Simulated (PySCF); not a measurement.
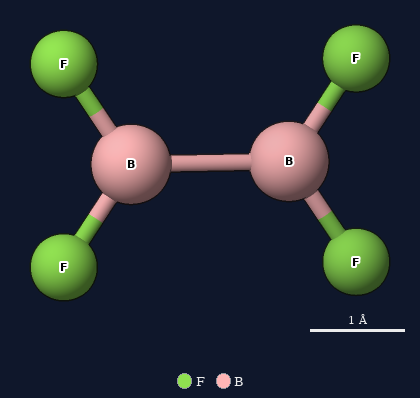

*The structure as given in the input (ball-and-stick view, seen at a tilt).*

Bond lengths as drawn: B–B 1.72 Å and B–F 1.32 Å.

# B₂F₄: spin–spin coupling calculation

B₂F₄ (Diboron tetrafluoride), SMILES FB(F)B(F)F, computed with B3LYP/pcJ-1 indirect spin-spin coupling, non-relativistic, gas phase (PySCF 2.14.0).

The geometry comes from this level: GFN2-xTB.

**Input**
```
{"job": {"xc": "B3LYP", "basis": "pcJ-1", "kind": "j"}, "charge": 0, "multiplicity": 1}
F      1.515852     1.196317    -0.045382
B      0.857324     0.057274    -0.032835
F      1.659381    -0.985139    -0.069379
B     -0.856343    -0.056399     0.025359
F     -1.658547     0.985625     0.068861
F     -1.514545    -1.195688     0.031802
```

The first line tells a small driver script what to run in PySCF; the rest is the geometry in Å.

Run on 1 CPU thread, shared host.

Run as:
```bash
OMP_NUM_THREADS=1 python <driver script> task.json out
```

**Log**
```
coarse grid: 6520 points
cycle   1  E = -449.1444410215  dE =  6.772e-01  |g| = 9.105e-01  |ddm| = 2.258e+00
cycle   2  E = -448.9279784873  dE =  2.165e-01  |g| = 1.545e+00  |ddm| = 1.066e+00
cycle   3  E = -449.2701026124  dE = -3.421e-01  |g| = 1.711e-02  |ddm| = 6.753e-01
cycle   4  E = -449.2701437404  dE = -4.113e-05  |g| = 6.524e-03  |ddm| = 1.630e-02
cycle   5  E = -449.2701521755  dE = -8.435e-06  |g| = 7.005e-04  |ddm| = 4.868e-03
final grid: 68832 points
cycle   6  E = -449.3129962939  dE = -2.177e-04  |g| = 3.731e-03  |ddm| = 1.353e-02
cycle   7  E = -449.3129955699  dE =  7.240e-07  |g| = 3.694e-03  |ddm| = 2.528e-03
cycle   8  E = -449.3129972782  dE = -1.708e-06  |g| = 1.087e-03  |ddm| = 1.942e-03
cycle   9  E = -449.3129974398  dE = -1.617e-07  |g| = 1.020e-04  |ddm| = 4.692e-04
cycle  10  E = -449.3129974408  dE = -9.904e-10  |g| = 6.330e-05  |ddm| = 7.406e-05
cycle  11  E = -449.3129974414  dE = -5.448e-10  |g| = 8.868e-06  |ddm| = 2.820e-05
```

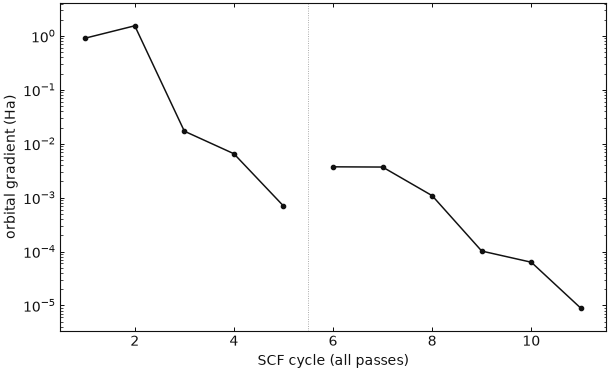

*Convergence of the self-consistent field: orbital gradient against the SCF cycle. The dotted line marks the change from a coarse to the final integration grid.*

The first 5 cycles use a coarse grid, the final grid takes over at cycle 6, and the field converges after 11 cycles in all.

```
converged SCF energy = -449.3129974414

Indirect spin-spin couplings (Hz)
  i      j    bonds     total        FC       PSO       DSO        SD
  0 F    1 B    1   -165.237  -104.130   -61.615     0.881    -0.373
  0 F    2 F    2   -281.290    77.134  -360.798    -1.003     3.378
  0 F    3 B    2     82.057    73.749     5.170     0.146     2.992
  0 F    4 F    3     26.777    -1.503    20.609    -0.163     7.834
  0 F    5 F    3    111.198    29.743    57.327    -1.133    25.261
  1 B    2 F    1   -165.293  -104.184   -61.617     0.881    -0.372
  1 B    3 B    1    166.253   164.893     0.061     0.576     0.724
  1 B    4 F    2     82.066    73.759     5.169     0.146     2.991
  1 B    5 F    2     82.068    73.761     5.170     0.146     2.990
  2 F    3 B    2     82.062    73.757     5.169     0.146     2.989
  2 F    4 F    3    111.158    29.728    57.314    -1.133    25.249
  2 F    5 F    3     26.679    -1.559    20.568    -0.162     7.832
  3 B    4 F    1   -165.281  -104.177   -61.613     0.881    -0.372
  3 B    5 F    1   -165.260  -104.149   -61.620     0.881    -0.373
  4 F    5 F    2   -281.322    77.070  -360.764    -1.003     3.375
```

**Results in brief**

```json
{"quantity": "outcome", "value": "converged"}
{"quantity": "total energy", "value": "−449.312997 hartree"}
{"quantity": "HOMO", "value": "−10.23 eV"}
{"quantity": "LUMO", "value": "−2.66 eV"}
{"quantity": "dipole moment", "value": "0.00 D"}
{"quantity": "wall time", "value": "13 s"}
{"quantity": "peak memory", "value": "0.73 GiB"}
```

Hardware: one thread of Arm Neoverse V1. The machine was shared with other jobs.
